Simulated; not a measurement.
**Molecular dynamics, with input and output: AlH$_{3}$S$_{2}$O (part 1 of 5)**

- system: AlH$_{3}$S$_{2}$O
- method: RKS r2SCANh-D4/def2-SVP

It belongs to a series of runs on one base structure; here: dynamics from the highest image of the converged band. Figures and captions count atoms from 1; the log counts them from 0 in places.

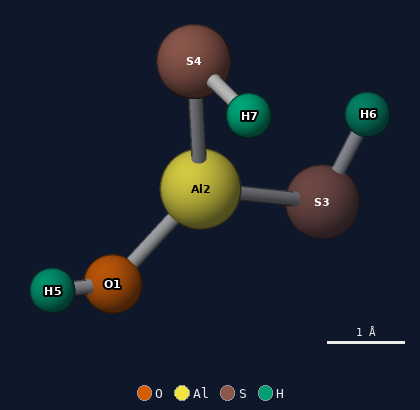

*The input geometry (ball-and-stick view, seen at a tilt; atoms are numbered from 1 in the order of the input). Sticks mark near contacts.*

Input file
```yaml
crystal:
  periodic: [false, false, false]
  atoms:
    - { symbol: O, position_ang: [-1.855439, 0.114646, 0.4563] }
    - { symbol: Al, position_ang: [-0.203362, -0.140147, 0.193832] }
    - { symbol: S, position_ang: [1.018378, -0.036616, 1.987082] }
    - { symbol: S, position_ang: [0.667627, -0.546119, -1.788469] }
    - { symbol: H, position_ang: [-2.556993, 0.073724, -0.194242] }
    - { symbol: H, position_ang: [2.154408, -0.309268, 1.311387] }
    - { symbol: H, position_ang: [0.836681, 0.775781, -2.01159] }
basis:
  gaussian: { orbitals: def2-SVP }
hamiltonian:
  xc: r2scanh
  dispersion: d4
md:
  timestep: 0.5
  n_steps: 200
  ensemble: nve
  temperature: 300.0
  initial_velocities: maxwell_boltzmann
  seed: 11089
```

Run on 2 threads of Intel Xeon (Granite Rapids), 16 GiB of memory available, shared host.

Command:
```bash
dft run input.yaml --threads 2 --pin off --max-ram 3072MiB --backend cpu --events-out ev --progress --plain --runs-dir out
```

Log
```
Engine: dft, x86_64-unknown-linux-gnu
Functional definition: r2SCANh
  parameter a = 0.1
  parameter k0 = 0.174
  parameter k1 = 0.065
  parameter a1 = 4.9479
  exchange = (1 - a)*r2scan_x(k0 = k0, k1 = k1, a1 = a1) + a*exact_x
  correlation = r2scan_c
817 factors; integrals over basis functions are off by at most 3.8e-4 eV
mean field evaluation 1: about -30348.2565 eV, gradient 5.4e1 eV
mean field evaluation 2: about -30326.4233 eV, gradient 1.1e2 eV
mean field evaluation 4: about -30353.5939 eV, gradient 5.0e0 eV
mean field evaluation 8: about -30353.6584 eV, gradient 5.6e-2 eV
mean field -30353.65845847 eV, -1115.4763739002 hartree, gradient 3.1e-5 eV, S^2 0.000000; 0 other end points of the search recorded, 0 dependent functions left out
the calculation of the forces begins
reference -30353.65846782 eV, -1115.4763742435 hartree; 28, 28 occupied and 55, 55 virtual orbitals, 817 factors
md step     0: t =     0.00 fs  T =   300.0 K  F+E_penalty+E_count = -30353.70230679 eV  E_kin = 0.193890 eV  conserved = -30353.50841679 eV  (25 SCF iters)
these checks for a lower state are left out or cut short: starts, cluster_reference, orbital_swaps, neighbouring_geometries, increment
817 factors; integrals over basis functions are off by at most 3.8e-4 eV
mean field evaluation 16: about -30353.6587 eV, gradient 9.0e-1 eV
mean field -30353.65567476 eV, -1115.4762716006 hartree, gradient 4.9e-5 eV, S^2 0.000000; 0 other end points of the search recorded, 0 dependent functions left out
the calculation of the forces begins
reference -30353.65568411 eV, -1115.4762719444 hartree; 28, 28 occupied and 55, 55 virtual orbitals, 817 factors
md step     1: t =     0.50 fs  T =   295.8 K  F+E_penalty+E_count = -30353.69952410 eV  E_kin = 0.191166 eV  conserved = -30353.50835860 eV  (25 SCF iters)
[... from here on the SCF iterations and repeated set-up lines of each step are left out, up to the last step ...]
md step     2: t =     1.00 fs  T =   284.1 K  F+E_penalty+E_count = -30353.69187479 eV  E_kin = 0.183643 eV  conserved = -30353.50823165 eV  (25 SCF iters)
md step     3: t =     1.50 fs  T =   268.0 K  F+E_penalty+E_count = -30353.68131280 eV  E_kin = 0.173235 eV  conserved = -30353.50807779 eV  (25 SCF iters)
md step     4: t =     2.00 fs  T =   251.1 K  F+E_penalty+E_count = -30353.67024100 eV  E_kin = 0.162302 eV  conserved = -30353.50793879 eV  (25 SCF iters)
md step     5: t =     2.50 fs  T =   236.7 K  F+E_penalty+E_count = -30353.66084848 eV  E_kin = 0.153003 eV  conserved = -30353.50784514 eV  (25 SCF iters)
md step     6: t =     3.00 fs  T =   227.1 K  F+E_penalty+E_count = -30353.65461694 eV  E_kin = 0.146806 eV  conserved = -30353.50781090 eV  (26 SCF iters)
md step     7: t =     3.50 fs  T =   223.2 K  F+E_penalty+E_count = -30353.65208546 eV  E_kin = 0.144252 eV  conserved = -30353.50783391 eV  (26 SCF iters)
md step     8: t =     4.00 fs  T =   224.3 K  F+E_penalty+E_count = -30353.65287955 eV  E_kin = 0.144980 eV  conserved = -30353.50789931 eV  (26 SCF iters)
md step     9: t =     4.50 fs  T =   228.9 K  F+E_penalty+E_count = -30353.65594362 eV  E_kin = 0.147957 eV  conserved = -30353.50798684 eV  (26 SCF iters)
md step    10: t =     5.00 fs  T =   234.9 K  F+E_penalty+E_count = -30353.65986488 eV  E_kin = 0.151786 eV  conserved = -30353.50807863 eV  (26 SCF iters)
md step    11: t =     5.50 fs  T =   239.8 K  F+E_penalty+E_count = -30353.66316610 eV  E_kin = 0.155002 eV  conserved = -30353.50816381 eV  (26 SCF iters)
md step    12: t =     6.00 fs  T =   241.8 K  F+E_penalty+E_count = -30353.66449446 eV  E_kin = 0.156258 eV  conserved = -30353.50823621 eV  (26 SCF iters)
md step    13: t =     6.50 fs  T =   239.0 K  F+E_penalty+E_count = -30353.66273511 eV  E_kin = 0.154448 eV  conserved = -30353.50828710 eV  (26 SCF iters)
md step    14: t =     7.00 fs  T =   230.3 K  F+E_penalty+E_count = -30353.65715953 eV  E_kin = 0.148861 eV  conserved = -30353.50829863 eV  (26 SCF iters)
md step    15: t =     7.50 fs  T =   215.8 K  F+E_penalty+E_count = -30353.64769434 eV  E_kin = 0.139445 eV  conserved = -30353.50824921 eV  (25 SCF iters)
md step    16: t =     8.00 fs  T =   196.7 K  F+E_penalty+E_count = -30353.63522763 eV  E_kin = 0.127097 eV  conserved = -30353.50813041 eV  (26 SCF iters)
md step    17: t =     8.50 fs  T =   176.0 K  F+E_penalty+E_count = -30353.62170057 eV  E_kin = 0.113736 eV  conserved = -30353.50796502 eV  (26 SCF iters)
md step    18: t =     9.00 fs  T =   157.7 K  F+E_penalty+E_count = -30353.60973658 eV  E_kin = 0.101930 eV  conserved = -30353.50780684 eV  (26 SCF iters)
md step    19: t =     9.50 fs  T =   145.6 K  F+E_penalty+E_count = -30353.60181382 eV  E_kin = 0.094095 eV  conserved = -30353.50771850 eV  (26 SCF iters)
md step    20: t =    10.00 fs  T =   141.7 K  F+E_penalty+E_count = -30353.59931363 eV  E_kin = 0.091575 eV  conserved = -30353.50773903 eV  (26 SCF iters)
md step    21: t =    10.50 fs  T =   145.5 K  F+E_penalty+E_count = -30353.60192567 eV  E_kin = 0.094063 eV  conserved = -30353.50786295 eV  (26 SCF iters)
md step    22: t =    11.00 fs  T =   154.2 K  F+E_penalty+E_count = -30353.60772135 eV  E_kin = 0.099677 eV  conserved = -30353.50804423 eV  (26 SCF iters)
md step    23: t =    11.50 fs  T =   163.4 K  F+E_penalty+E_count = -30353.61384852 eV  E_kin = 0.105629 eV  conserved = -30353.50821925 eV  (26 SCF iters)
md step    24: t =    12.00 fs  T =   168.9 K  F+E_penalty+E_count = -30353.61751179 eV  E_kin = 0.109179 eV  conserved = -30353.50833262 eV  (26 SCF iters)
md step    25: t =    12.50 fs  T =   167.9 K  F+E_penalty+E_count = -30353.61684587 eV  E_kin = 0.108492 eV  conserved = -30353.50835430 eV  (26 SCF iters)
md step    26: t =    13.00 fs  T =   159.6 K  F+E_penalty+E_count = -30353.61141272 eV  E_kin = 0.103129 eV  conserved = -30353.50828385 eV  (26 SCF iters)
md step    27: t =    13.50 fs  T =   145.6 K  F+E_penalty+E_count = -30353.60222817 eV  E_kin = 0.094080 eV  conserved = -30353.50814839 eV  (26 SCF iters)
md step    28: t =    14.00 fs  T =   129.0 K  F+E_penalty+E_count = -30353.59135154 eV  E_kin = 0.083359 eV  conserved = -30353.50799237 eV  (26 SCF iters)
md step    29: t =    14.50 fs  T =   113.5 K  F+E_penalty+E_count = -30353.58119557 eV  E_kin = 0.073334 eV  conserved = -30353.50786186 eV  (26 SCF iters)
md step    30: t =    15.00 fs  T =   102.1 K  F+E_penalty+E_count = -30353.57380406 eV  E_kin = 0.066016 eV  conserved = -30353.50778780 eV  (26 SCF iters)
md step    31: t =    15.50 fs  T =    96.8 K  F+E_penalty+E_count = -30353.57035862 eV  E_kin = 0.062582 eV  conserved = -30353.50777654 eV  (23 SCF iters)
md step    32: t =    16.00 fs  T =    97.9 K  F+E_penalty+E_count = -30353.57106228 eV  E_kin = 0.063248 eV  conserved = -30353.50781381 eV  (23 SCF iters)
md step    33: t =    16.50 fs  T =   104.4 K  F+E_penalty+E_count = -30353.57534475 eV  E_kin = 0.067466 eV  conserved = -30353.50787840 eV  (26 SCF iters)
md step    34: t =    17.00 fs  T =   114.9 K  F+E_penalty+E_count = -30353.58218605 eV  E_kin = 0.074231 eV  conserved = -30353.50795497 eV  (26 SCF iters)
md step    35: t =    17.50 fs  T =   127.4 K  F+E_penalty+E_count = -30353.59036456 eV  E_kin = 0.082327 eV  conserved = -30353.50803752 eV  (26 SCF iters)
md step    36: t =    18.00 fs  T =   139.9 K  F+E_penalty+E_count = -30353.59856893 eV  E_kin = 0.090445 eV  conserved = -30353.50812377 eV  (26 SCF iters)
md step    37: t =    18.50 fs  T =   150.5 K  F+E_penalty+E_count = -30353.60545271 eV  E_kin = 0.097247 eV  conserved = -30353.50820618 eV  (26 SCF iters)
md step    38: t =    19.00 fs  T =   157.0 K  F+E_penalty+E_count = -30353.60976228 eV  E_kin = 0.101495 eV  conserved = -30353.50826679 eV  (26 SCF iters)
md step    39: t =    19.50 fs  T =   158.3 K  F+E_penalty+E_count = -30353.61061467 eV  E_kin = 0.102334 eV  conserved = -30353.50828033 eV  (26 SCF iters)
md step    40: t =    20.00 fs  T =   154.2 K  F+E_penalty+E_count = -30353.60787727 eV  E_kin = 0.099652 eV  conserved = -30353.50822523 eV  (26 SCF iters)
md step    41: t =    20.50 fs  T =   146.0 K  F+E_penalty+E_count = -30353.60247719 eV  E_kin = 0.094377 eV  conserved = -30353.50810010 eV  (26 SCF iters)
md step    42: t =    21.00 fs  T =   136.9 K  F+E_penalty+E_count = -30353.59640330 eV  E_kin = 0.088469 eV  conserved = -30353.50793432 eV  (26 SCF iters)
md step    43: t =    21.50 fs  T =   130.7 K  F+E_penalty+E_count = -30353.59224036 eV  E_kin = 0.084455 eV  conserved = -30353.50778528 eV  (26 SCF iters)
md step    44: t =    22.00 fs  T =   130.9 K  F+E_penalty+E_count = -30353.59229023 eV  E_kin = 0.084574 eV  conserved = -30353.50771600 eV  (26 SCF iters)
md step    45: t =    22.50 fs  T =   139.0 K  F+E_penalty+E_count = -30353.59761700 eV  E_kin = 0.089854 eV  conserved = -30353.50776330 eV  (26 SCF iters)
md step    46: t =    23.00 fs  T =   154.1 K  F+E_penalty+E_count = -30353.60748937 eV  E_kin = 0.099573 eV  conserved = -30353.50791603 eV  (26 SCF iters)
md step    47: t =    23.50 fs  T =   172.4 K  F+E_penalty+E_count = -30353.61954821 eV  E_kin = 0.111430 eV  conserved = -30353.50811774 eV  (26 SCF iters)
md step    48: t =    24.00 fs  T =   189.3 K  F+E_penalty+E_count = -30353.63066082 eV  E_kin = 0.122367 eV  conserved = -30353.50829390 eV  (26 SCF iters)
md step    49: t =    24.50 fs  T =   200.6 K  F+E_penalty+E_count = -30353.63806150 eV  E_kin = 0.129676 eV  conserved = -30353.50838588 eV  (26 SCF iters)
md step    50: t =    25.00 fs  T =   204.1 K  F+E_penalty+E_count = -30353.64026426 eV  E_kin = 0.131891 eV  conserved = -30353.50837336 eV  (26 SCF iters)
md step    51: t =    25.50 fs  T =   199.8 K  F+E_penalty+E_count = -30353.63740659 eV  E_kin = 0.129133 eV  conserved = -30353.50827386 eV  (26 SCF iters)
md step    52: t =    26.00 fs  T =   190.1 K  F+E_penalty+E_count = -30353.63100146 eV  E_kin = 0.122873 eV  conserved = -30353.50812847 eV  (26 SCF iters)
md step    53: t =    26.50 fs  T =   178.4 K  F+E_penalty+E_count = -30353.62330903 eV  E_kin = 0.115326 eV  conserved = -30353.50798329 eV  (26 SCF iters)
md step    54: t =    27.00 fs  T =   168.3 K  F+E_penalty+E_count = -30353.61661689 eV  E_kin = 0.108743 eV  conserved = -30353.50787399 eV  (26 SCF iters)
md step    55: t =    27.50 fs  T =   162.2 K  F+E_penalty+E_count = -30353.61266817 eV  E_kin = 0.104850 eV  conserved = -30353.50781854 eV  (26 SCF iters)
md step    56: t =    28.00 fs  T =   161.8 K  F+E_penalty+E_count = -30353.61236400 eV  E_kin = 0.104547 eV  conserved = -30353.50781705 eV  (26 SCF iters)
md step    57: t =    28.50 fs  T =   166.9 K  F+E_penalty+E_count = -30353.61575062 eV  E_kin = 0.107894 eV  conserved = -30353.50785636 eV  (26 SCF iters)
md step    58: t =    29.00 fs  T =   176.8 K  F+E_penalty+E_count = -30353.62221380 eV  E_kin = 0.114294 eV  conserved = -30353.50791957 eV  (26 SCF iters)
md step    59: t =    29.50 fs  T =   189.9 K  F+E_penalty+E_count = -30353.63074272 eV  E_kin = 0.122749 eV  conserved = -30353.50799415 eV  (26 SCF iters)
md step    60: t =    30.00 fs  T =   204.3 K  F+E_penalty+E_count = -30353.64013086 eV  E_kin = 0.132055 eV  conserved = -30353.50807608 eV  (25 SCF iters)
md step    61: t =    30.50 fs  T =   218.0 K  F+E_penalty+E_count = -30353.64905388 eV  E_kin = 0.140889 eV  conserved = -30353.50816506 eV  (26 SCF iters)
md step    62: t =    31.00 fs  T =   228.8 K  F+E_penalty+E_count = -30353.65609590 eV  E_kin = 0.147843 eV  conserved = -30353.50825315 eV  (25 SCF iters)
md step    63: t =    31.50 fs  T =   234.5 K  F+E_penalty+E_count = -30353.65989061 eV  E_kin = 0.151574 eV  conserved = -30353.50831618 eV  (25 SCF iters)
md step    64: t =    32.00 fs  T =   233.9 K  F+E_penalty+E_count = -30353.65949636 eV  E_kin = 0.151177 eV  conserved = -30353.50831939 eV  (25 SCF iters)
md step    65: t =    32.50 fs  T =   227.0 K  F+E_penalty+E_count = -30353.65491606 eV  E_kin = 0.146679 eV  conserved = -30353.50823751 eV  (25 SCF iters)
md step    66: t =    33.00 fs  T =   215.7 K  F+E_penalty+E_count = -30353.64745733 eV  E_kin = 0.139379 eV  conserved = -30353.50807850 eV  (25 SCF iters)
md step    67: t =    33.50 fs  T =   203.8 K  F+E_penalty+E_count = -30353.63959166 eV  E_kin = 0.131700 eV  conserved = -30353.50789132 eV  (25 SCF iters)
md step    68: t =    34.00 fs  T =   195.7 K  F+E_penalty+E_count = -30353.63420291 eV  E_kin = 0.126455 eV  conserved = -30353.50774835 eV  (25 SCF iters)
md step    69: t =    34.50 fs  T =   194.6 K  F+E_penalty+E_count = -30353.63348925 eV  E_kin = 0.125779 eV  conserved = -30353.50771075 eV  (25 SCF iters)
md step    70: t =    35.00 fs  T =   201.5 K  F+E_penalty+E_count = -30353.63803803 eV  E_kin = 0.130241 eV  conserved = -30353.50779656 eV  (25 SCF iters)
md step    71: t =    35.50 fs  T =   214.4 K  F+E_penalty+E_count = -30353.64654548 eV  E_kin = 0.138573 eV  conserved = -30353.50797231 eV  (26 SCF iters)
md step    72: t =    36.00 fs  T =   229.2 K  F+E_penalty+E_count = -30353.65631393 eV  E_kin = 0.148143 eV  conserved = -30353.50817107 eV  (25 SCF iters)
md step    73: t =    36.50 fs  T =   241.3 K  F+E_penalty+E_count = -30353.66426482 eV  E_kin = 0.155941 eV  conserved = -30353.50832390 eV  (26 SCF iters)
md step    74: t =    37.00 fs  T =   247.0 K  F+E_penalty+E_count = -30353.66800483 eV  E_kin = 0.159620 eV  conserved = -30353.50838504 eV  (26 SCF iters)
md step    75: t =    37.50 fs  T =   244.8 K  F+E_penalty+E_count = -30353.66654653 eV  E_kin = 0.158202 eV  conserved = -30353.50834459 eV  (26 SCF iters)
md step    76: t =    38.00 fs  T =   235.6 K  F+E_penalty+E_count = -30353.66048518 eV  E_kin = 0.152259 eV  conserved = -30353.50822585 eV  (26 SCF iters)
md step    77: t =    38.50 fs  T =   222.2 K  F+E_penalty+E_count = -30353.65165166 eV  E_kin = 0.143578 eV  conserved = -30353.50807379 eV  (25 SCF iters)
md step    78: t =    39.00 fs  T =   208.1 K  F+E_penalty+E_count = -30353.64242460 eV  E_kin = 0.134489 eV  conserved = -30353.50793590 eV  (25 SCF iters)
md step    79: t =    39.50 fs  T =   196.7 K  F+E_penalty+E_count = -30353.63499113 eV  E_kin = 0.127146 eV  conserved = -30353.50784494 eV  (25 SCF iters)
md step    80: t =    40.00 fs  T =   190.3 K  F+E_penalty+E_count = -30353.63082576 eV  E_kin = 0.123015 eV  conserved = -30353.50781058 eV  (25 SCF iters)
md step    81: t =    40.50 fs  T =   189.8 K  F+E_penalty+E_count = -30353.63052218 eV  E_kin = 0.122699 eV  conserved = -30353.50782302 eV  (25 SCF iters)
md step    82: t =    41.00 fs  T =   195.0 K  F+E_penalty+E_count = -30353.63392430 eV  E_kin = 0.126059 eV  conserved = -30353.50786576 eV  (26 SCF iters)
md step    83: t =    41.50 fs  T =   204.9 K  F+E_penalty+E_count = -30353.64037141 eV  E_kin = 0.132445 eV  conserved = -30353.50792686 eV  (25 SCF iters)
md step    84: t =    42.00 fs  T =   218.0 K  F+E_penalty+E_count = -30353.64888731 eV  E_kin = 0.140885 eV  conserved = -30353.50800189 eV  (25 SCF iters)
md step    85: t =    42.50 fs  T =   232.4 K  F+E_penalty+E_count = -30353.65826191 eV  E_kin = 0.150173 eV  conserved = -30353.50808910 eV  (25 SCF iters)
md step    86: t =    43.00 fs  T =   245.9 K  F+E_penalty+E_count = -30353.66709480 eV  E_kin = 0.158914 eV  conserved = -30353.50818121 eV  (25 SCF iters)
md step    87: t =    43.50 fs  T =   256.3 K  F+E_penalty+E_count = -30353.67392068 eV  E_kin = 0.165661 eV  conserved = -30353.50825997 eV  (25 SCF iters)
md step    88: t =    44.00 fs  T =   261.8 K  F+E_penalty+E_count = -30353.67749561 eV  E_kin = 0.169197 eV  conserved = -30353.50829819 eV  (25 SCF iters)
md step    89: t =    44.50 fs  T =   261.4 K  F+E_penalty+E_count = -30353.67721157 eV  E_kin = 0.168941 eV  conserved = -30353.50827041 eV  (25 SCF iters)
md step    90: t =    45.00 fs  T =   255.8 K  F+E_penalty+E_count = -30353.67348263 eV  E_kin = 0.165316 eV  conserved = -30353.50816630 eV  (25 SCF iters)
md step    91: t =    45.50 fs  T =   247.4 K  F+E_penalty+E_count = -30353.66788383 eV  E_kin = 0.159878 eV  conserved = -30353.50800604 eV  (25 SCF iters)
md step    92: t =    46.00 fs  T =   239.8 K  F+E_penalty+E_count = -30353.66283721 eV  E_kin = 0.154997 eV  conserved = -30353.50784071 eV  (25 SCF iters)
md step    93: t =    46.50 fs  T =   236.9 K  F+E_penalty+E_count = -30353.66083753 eV  E_kin = 0.153103 eV  conserved = -30353.50773488 eV  (25 SCF iters)
md step    94: t =    47.00 fs  T =   241.0 K  F+E_penalty+E_count = -30353.66347993 eV  E_kin = 0.155743 eV  conserved = -30353.50773687 eV  (25 SCF iters)
md step    95: t =    47.50 fs  T =   252.0 K  F+E_penalty+E_count = -30353.67073657 eV  E_kin = 0.162884 eV  conserved = -30353.50785210 eV  (25 SCF iters)
md step    96: t =    48.00 fs  T =   267.4 K  F+E_penalty+E_count = -30353.68087261 eV  E_kin = 0.172834 eV  conserved = -30353.50803827 eV  (25 SCF iters)
md step    97: t =    48.50 fs  T =   282.9 K  F+E_penalty+E_count = -30353.69107665 eV  E_kin = 0.182851 eV  conserved = -30353.50822578 eV  (25 SCF iters)
md step    98: t =    49.00 fs  T =   294.2 K  F+E_penalty+E_count = -30353.69850783 eV  E_kin = 0.190157 eV  conserved = -30353.50835088 eV  (25 SCF iters)
md step    99: t =    49.50 fs  T =   298.5 K  F+E_penalty+E_count = -30353.70127385 eV  E_kin = 0.192894 eV  conserved = -30353.50837948 eV  (25 SCF iters)
md step   100: t =    50.00 fs  T =   295.0 K  F+E_penalty+E_count = -30353.69896590 eV  E_kin = 0.190651 eV  conserved = -30353.50831480 eV  (25 SCF iters)
md step   101: t =    50.50 fs  T =   285.4 K  F+E_penalty+E_count = -30353.69262858 eV  E_kin = 0.184440 eV  conserved = -30353.50818827 eV  (25 SCF iters)
md step   102: t =    51.00 fs  T =   272.7 K  F+E_penalty+E_count = -30353.68428729 eV  E_kin = 0.176245 eV  conserved = -30353.50804230 eV  (25 SCF iters)
md step   103: t =    51.50 fs  T =   260.5 K  F+E_penalty+E_count = -30353.67628717 eV  E_kin = 0.168371 eV  conserved = -30353.50791573 eV  (26 SCF iters)
md step   104: t =    52.00 fs  T =   252.0 K  F+E_penalty+E_count = -30353.67067813 eV  E_kin = 0.162844 eV  conserved = -30353.50783407 eV  (25 SCF iters)
md step   105: t =    52.50 fs  T =   249.1 K  F+E_penalty+E_count = -30353.66880025 eV  E_kin = 0.160993 eV  conserved = -30353.50780677 eV  (25 SCF iters)
md step   106: t =    53.00 fs  T =   252.7 K  F+E_penalty+E_count = -30353.67112315 eV  E_kin = 0.163294 eV  conserved = -30353.50782883 eV  (25 SCF iters)
md step   107: t =    53.50 fs  T =   262.2 K  F+E_penalty+E_count = -30353.67731545 eV  E_kin = 0.169429 eV  conserved = -30353.50788624 eV  (25 SCF iters)
md step   108: t =    54.00 fs  T =   276.2 K  F+E_penalty+E_count = -30353.68646138 eV  E_kin = 0.178499 eV  conserved = -30353.50796280 eV  (25 SCF iters)
md step   109: t =    54.50 fs  T =   292.8 K  F+E_penalty+E_count = -30353.69731415 eV  E_kin = 0.189267 eV  conserved = -30353.50804703 eV  (25 SCF iters)
md step   110: t =    55.00 fs  T =   310.0 K  F+E_penalty+E_count = -30353.70848697 eV  E_kin = 0.200354 eV  conserved = -30353.50813289 eV  (25 SCF iters)
md step   111: t =    55.50 fs  T =   325.5 K  F+E_penalty+E_count = -30353.71855855 eV  E_kin = 0.210343 eV  conserved = -30353.50821579 eV  (25 SCF iters)
md step   112: t =    56.00 fs  T =   337.1 K  F+E_penalty+E_count = -30353.72616193 eV  E_kin = 0.217878 eV  conserved = -30353.50828358 eV  (25 SCF iters)
```

The r2SCANh-D4/def2-SVP dynamics run behind this (7 atoms in its input) took 4.2 min of wall time on 2 threads of Intel Xeon 6975P-C (Granite Rapids). The machine was shared with other jobs. The program was a development build.
